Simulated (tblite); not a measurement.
# C3H8FN2Si: geometry relaxation

System: C3H8FN2Si, multiplicity 2.
Method: GFN2-xTB geometry optimisation, gas phase (tblite 0.8.0).

It belongs to a series of runs on one base structure; here: H removed from Si.

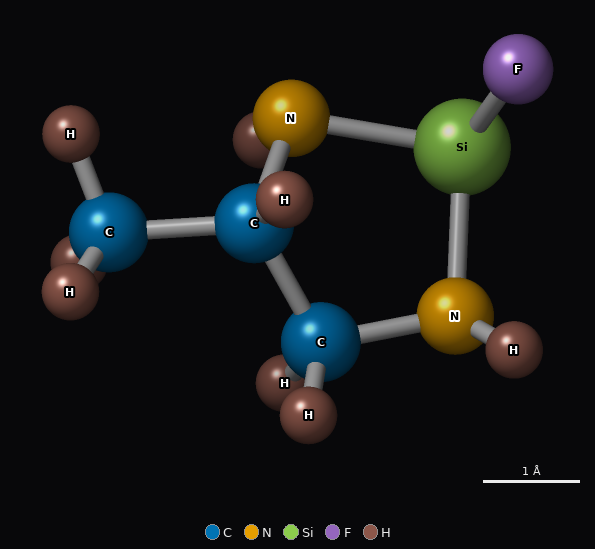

**Figure 1.** The structure as given in the input (ball-and-stick view, seen on its broad side). Bond lengths as drawn: C–C 1.49 to 1.52 Å, C–H 1.10 to 1.11 Å, C–N 1.44 to 1.47 Å, F–Si 1.71 Å, H–N 1.02 to 1.05 Å and N–Si 1.78 to 1.81 Å.

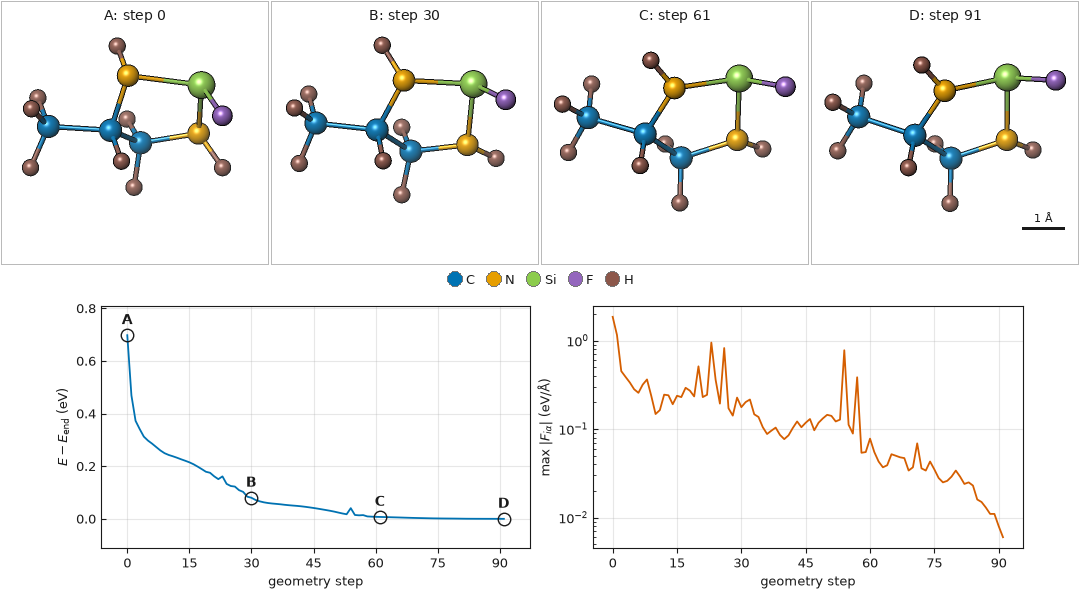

**Figure 2.** Frames of the relaxation (ball-and-stick view, seen at a tilt) above the curves, on which the letters mark them (steps are counted from 0).

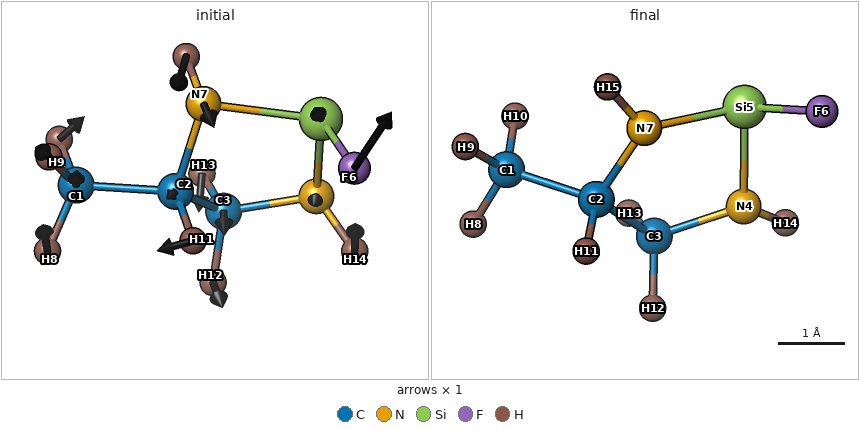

**Figure 3.** Before (left) and after (right) the relaxation, at one scale (ball-and-stick view, seen at a tilt). The black arrows give the displacements, at true length. The largest move after the best rigid fit is that of H15, 1.60 Å. By element the largest moves are H 1.60 Å, F 1.19 Å, N 0.47 Å, C 0.43 Å, Si 0.35 Å. Distances before and after: Si5–N7 1.807 → 1.714 Å, Si5–F6 1.705 → 1.629 Å, N4–Si5 1.782 → 1.725 Å, N7–H15 1.053 → 1.004 Å. Among the angles that change: Si5–N7–H15 105.0° → 127.4°, C2–N7–Si5 97.8° → 113.9°, Si5–N4–H14 115.3° → 124.5°. After 91 geometry steps the energy has fallen by 0.698 eV. The largest force component goes from 1.9 to 0.006 eV/Å. (Atoms are counted from 1 in the order of the input.)

These pictures come from the run below.

**Input file**
```
{"job": {"kind": "relax", "xc": "GFN2-xTB", "basis": "xTB"}, "charge": 0, "multiplicity": 2}
C      1.821300     0.263000    -0.259300
C      0.298200     0.299300    -0.248900
C     -0.316000    -1.061500    -0.173900
N     -1.714300    -0.934500     0.137000
Si    -1.833100     0.639800     0.964400
F     -2.540500     1.816700    -0.046700
N     -0.068500     1.027900     0.968200
H      2.188100    -0.041800    -1.245000
H      2.164900     1.308700    -0.104400
H      2.210900    -0.337900     0.577300
H     -0.097800     0.844300    -1.128800
H     -0.214400    -1.523300    -1.182600
H      0.142500    -1.743600     0.553500
H     -2.364700    -1.071000    -0.639000
H      0.319000     0.522200     1.806100
```

The first line tells a small driver script what to run in tblite; the rest is the geometry in Å.

Launch command:
```bash
OMP_NUM_THREADS=1 python <driver script> task.json out
```

**Log**
```
step      E/eV     max force
  0    -621.02450    2.346
  1    -621.25331    1.298
  2    -621.35001    0.547
  3    -621.38135    0.594
  4    -621.41007    0.448
  5    -621.42513    0.320
  6    -621.43677    0.289
  7    -621.44973    0.392
  8    -621.46263    0.438
  9    -621.47294    0.290
 10    -621.47969    0.199
 11    -621.48469    0.193
 12    -621.49017    0.268
 13    -621.49613    0.276
 14    -621.50173    0.200
 15    -621.50766    0.254
 16    -621.51500    0.251
 17    -621.52395    0.314
 18    -621.53354    0.306
 19    -621.54356    0.293
 20    -621.54746    0.661
 21    -621.56093    0.252
 22    -621.57166    0.251
 23    -621.56119    1.306
 24    -621.58966    0.433
 25    -621.59771    0.213
 26    -621.59990    1.025
 27    -621.61355    0.233
 28    -621.62003    0.177
 29    -621.63831    0.254
 30    -621.64241    0.198
 31    -621.65093    0.237
 32    -621.65598    0.260
 33    -621.65978    0.154
 34    -621.66240    0.143
 35    -621.66427    0.120
 36    -621.66569    0.097
 37    -621.66721    0.109
 38    -621.66910    0.115
 39    -621.67068    0.090
 40    -621.67204    0.081
 41    -621.67332    0.106
 42    -621.67487    0.148
 43    -621.67678    0.162
 44    -621.67893    0.131
 45    -621.68120    0.135
 46    -621.68370    0.149
 47    -621.68638    0.142
 48    -621.68909    0.156
 49    -621.69188    0.135
 50    -621.69505    0.153
 51    -621.69866    0.155
 52    -621.70219    0.142
 53    -621.70510    0.147
 54    -621.68194    1.229
 55    -621.70789    0.121
 56    -621.70920    0.097
 57    -621.70834    0.572
 58    -621.71331    0.057
 59    -621.71418    0.058
 60    -621.71494    0.127
 61    -621.71531    0.089
 62    -621.71574    0.056
 63    -621.71614    0.047
 64    -621.71661    0.045
 65    -621.71703    0.055
 66    -621.71750    0.052
 67    -621.71801    0.051
 68    -621.71848    0.058
 69    -621.71895    0.052
 70    -621.71934    0.045
 71    -621.71971    0.098
 72    -621.72007    0.052
 73    -621.72044    0.039
 74    -621.72076    0.051
 75    -621.72095    0.046
 76    -621.72117    0.032
 77    -621.72132    0.030
 78    -621.72144    0.031
 79    -621.72157    0.042
 80    -621.72175    0.045
 81    -621.72196    0.033
 82    -621.72213    0.028
 83    -621.72222    0.025
 84    -621.72228    0.024
 85    -621.72234    0.022
 86    -621.72239    0.015
 87    -621.72242    0.015
 88    -621.72245    0.015
 89    -621.72248    0.015
 90    -621.72251    0.011
 91    -621.72253    0.007
```

**Trajectory as extended XYZ (Å, eV, eV/Å), 7 of the 92 frames kept, from step=0 to step=91**
```
15
Properties=species:S:1:pos:R:3:forces:R:3 step=0 energy=-621.02450
C     1.8213    0.2630   -0.2593    0.3410   0.9520  -0.3030
C     0.2982    0.2993   -0.2489    1.5070   0.5650   0.8440
C    -0.3160   -1.0615   -0.1739   -0.2970  -1.4030  -1.8570
N    -1.7143   -0.9345    0.1370   -1.0350   1.1800   0.4670
Si   -1.8331    0.6398    0.9644    0.0090   0.5660  -0.7150
F    -2.5405    1.8167   -0.0467    0.5410  -0.9180   0.7250
N    -0.0685    1.0279    0.9682   -1.6820  -0.9560   0.8080
H     2.1881   -0.0418   -1.2450    0.0820  -0.2810   0.4350
H     2.1649    1.3087   -0.1044   -0.0720  -0.6090  -0.0530
H     2.2109   -0.3379    0.5773   -0.1420   0.0630  -0.6110
H    -0.0978    0.8443   -1.1288    0.1840  -0.1350   0.4800
H    -0.2144   -1.5233   -1.1826    0.0480  -0.0940   0.5170
H     0.1425   -1.7436    0.5535    0.1370   0.3270   0.0530
H    -2.3647   -1.0710   -0.6390    0.4210  -0.0740   0.3310
H     0.3190    0.5222    1.8061   -0.0410   0.8180  -1.1190
15
Properties=species:S:1:pos:R:3:forces:R:3 step=15 energy=-621.50766
C     1.8628    0.2664   -0.2436    0.0500   0.0020   0.0740
C     0.3489    0.2850   -0.2044    0.0030   0.1760  -0.0180
C    -0.3499   -1.0817   -0.2721    0.0900   0.0150   0.0280
N    -1.7498   -0.8448    0.0344    0.0460   0.1140  -0.0400
Si   -1.8750    0.5955    0.9755   -0.0520   0.0420  -0.0220
F    -2.5742    1.7773    0.0855   -0.0560  -0.0230   0.0900
N    -0.1782    0.9833    0.9641   -0.1120  -0.0140   0.0620
H     2.2052   -0.1025   -1.2090    0.0120  -0.0790   0.1040
H     2.2432    1.2771   -0.1116   -0.0360   0.0230  -0.0250
H     2.2714   -0.3479    0.5543    0.0100  -0.1400  -0.0020
H    -0.0028    0.8849   -1.0474   -0.0880  -0.0100  -0.2380
H    -0.2290   -1.5625   -1.2403    0.0120   0.0320  -0.0670
H     0.0776   -1.7275    0.5025    0.0770  -0.1570   0.0170
H    -2.4241   -1.2237   -0.6081    0.0260   0.0190   0.0940
H     0.3695    0.8291    1.7982    0.0170   0.0010  -0.0580
15
Properties=species:S:1:pos:R:3:forces:R:3 step=30 energy=-621.64241
C     1.8947    0.1918   -0.1650   -0.0910   0.0490   0.0110
C     0.3821    0.3162   -0.2472   -0.0250  -0.0040  -0.0470
C    -0.3480   -1.0285   -0.3962   -0.0190   0.0420   0.0070
N    -1.7406   -0.6788   -0.2131    0.0180  -0.0810   0.0800
Si   -1.8687    0.5309    1.0224    0.0010  -0.0240  -0.0330
F    -2.8139    1.7073    0.4146   -0.0380  -0.0040   0.0080
N    -0.2247    1.0362    0.8642    0.0620   0.0020   0.0160
H     2.2509   -0.2571   -1.0925    0.0820  -0.0360   0.1770
H     2.3508    1.1746   -0.0608   -0.0460   0.0050  -0.0300
H     2.2062   -0.4148    0.6881   -0.1070  -0.0260  -0.1390
H     0.1014    0.8923   -1.1400    0.1540   0.0530  -0.0490
H    -0.1866   -1.4561   -1.3926   -0.0380   0.0800   0.0970
H     0.0097   -1.7557    0.3536   -0.0400   0.0720  -0.0500
H    -2.3890   -1.4393   -0.3161   -0.0190  -0.1000  -0.0270
H     0.3713    1.1890    1.6586    0.1060  -0.0270  -0.0220
15
Properties=species:S:1:pos:R:3:forces:R:3 step=46 energy=-621.68370
C     1.8755    0.1555   -0.1062    0.0170  -0.0470   0.0330
C     0.3839    0.3539   -0.3177    0.0570  -0.0270  -0.0510
C    -0.3598   -0.9857   -0.4780   -0.0040   0.0560   0.0490
N    -1.7429   -0.7138   -0.1580    0.0150   0.0330   0.0160
Si   -1.8299    0.5136    1.0605   -0.0450  -0.0390   0.0600
F    -2.9130    1.6263    0.5675    0.0530  -0.0550  -0.0240
N    -0.2318    1.1000    0.7707    0.0120  -0.0700  -0.0260
H     2.3062   -0.3764   -0.9529    0.0050   0.0610   0.0220
H     2.3829    1.1121    0.0112   -0.0500  -0.0330  -0.0760
H     2.0486   -0.4357    0.7919    0.0040  -0.0180   0.0260
H     0.2132    0.9338   -1.2346    0.0150   0.0530  -0.0010
H    -0.2796   -1.3643   -1.5045    0.0200   0.0700   0.1300
H     0.0837   -1.7284    0.2064   -0.0610  -0.0270  -0.0680
H    -2.3446   -1.5200   -0.1941    0.0070   0.0190  -0.0110
H     0.4032    1.3371    1.5159   -0.0460   0.0230  -0.0780
15
Properties=species:S:1:pos:R:3:forces:R:3 step=61 energy=-621.71531
C     1.8679    0.0680    0.0101   -0.0090  -0.0010   0.0000
C     0.4186    0.3659   -0.3603   -0.0150   0.0060  -0.0070
C    -0.3835   -0.9298   -0.5933    0.0030  -0.0010  -0.0010
N    -1.7212   -0.7386   -0.0874    0.0060  -0.0100   0.0140
Si   -1.7437    0.4372    1.1733   -0.0070   0.0180  -0.0020
F    -2.9825    1.4396    0.8288    0.0040   0.0230   0.0510
N    -0.2613    1.1285    0.6631    0.0290   0.0370   0.0360
H     2.3289   -0.5578   -0.7508    0.0060   0.0250  -0.0020
H     2.4327    0.9950    0.0886    0.0180  -0.0230   0.0090
H     1.9140   -0.4529    0.9652   -0.0170   0.0080  -0.0040
H     0.4063    0.9623   -1.2855    0.0110  -0.0010  -0.0120
H    -0.4328   -1.1544   -1.6630    0.0230  -0.0390   0.0010
H     0.1189   -1.7697   -0.0906    0.0020   0.0040   0.0010
H    -2.2768   -1.5776   -0.0777    0.0020   0.0030  -0.0340
H     0.3100    1.7924    1.1576   -0.0550  -0.0480  -0.0510
15
Properties=species:S:1:pos:R:3:forces:R:3 step=76 energy=-621.72117
C     1.8615    0.0564    0.0301   -0.0070   0.0060  -0.0010
C     0.4236    0.3692   -0.3784    0.0040  -0.0070  -0.0060
C    -0.3804   -0.9262   -0.6087   -0.0050  -0.0090  -0.0130
N    -1.7178   -0.7367   -0.0974    0.0280   0.0150   0.0040
Si   -1.7162    0.4111    1.1912    0.0090  -0.0040   0.0040
F    -2.9668    1.4299    0.9625   -0.0150  -0.0140   0.0010
N    -0.2778    1.1435    0.6187    0.0140   0.0110   0.0090
H     2.3374   -0.5717   -0.7200   -0.0120   0.0110   0.0090
H     2.4400    0.9727    0.1276   -0.0110   0.0080   0.0110
H     1.8711   -0.4663    0.9849    0.0030   0.0010  -0.0010
H     0.4417    0.9555   -1.3100    0.0010  -0.0070  -0.0010
H    -0.4277   -1.1605   -1.6769   -0.0080  -0.0070   0.0130
H     0.1263   -1.7621   -0.1032   -0.0160  -0.0020   0.0010
H    -2.2771   -1.5734   -0.1066   -0.0020   0.0090  -0.0130
H     0.2578    1.8667    1.0643    0.0180  -0.0110  -0.0160
15
Properties=species:S:1:pos:R:3:forces:R:3 step=91 energy=-621.72253
C     1.8586    0.0582    0.0377    0.0020   0.0020  -0.0020
C     0.4256    0.3660   -0.3885    0.0030   0.0030   0.0010
C    -0.3813   -0.9292   -0.6112    0.0030   0.0000   0.0010
N    -1.7141   -0.7288   -0.0960   -0.0020  -0.0030  -0.0020
Si   -1.6975    0.4092    1.1997   -0.0010  -0.0060   0.0020
F    -2.9727    1.4025    0.9999   -0.0020   0.0060   0.0000
N    -0.2778    1.1558    0.5961   -0.0040  -0.0030  -0.0030
H     2.3491   -0.5623   -0.7085   -0.0020   0.0010   0.0000
H     2.4285    0.9785    0.1494   -0.0030   0.0000   0.0020
H     1.8580   -0.4694    0.9899    0.0010   0.0010   0.0000
H     0.4516    0.9426   -1.3256    0.0050  -0.0030  -0.0030
H    -0.4334   -1.1699   -1.6772   -0.0030  -0.0020   0.0020
H     0.1219   -1.7650   -0.1017    0.0010   0.0000  -0.0040
H    -2.2895   -1.5539   -0.1227   -0.0020   0.0010   0.0030
H     0.2686    1.8739    1.0369    0.0030   0.0030   0.0040
```

**Key numbers**

```csv
quantity,value
outcome,converged
total energy,−621.7225 eV
hardware,"1 CPU thread, shared host"
wall time,0.58 s
peak memory,0.18 GiB
```

Hardware: one thread of Arm Neoverse V1. The machine was shared with other jobs.
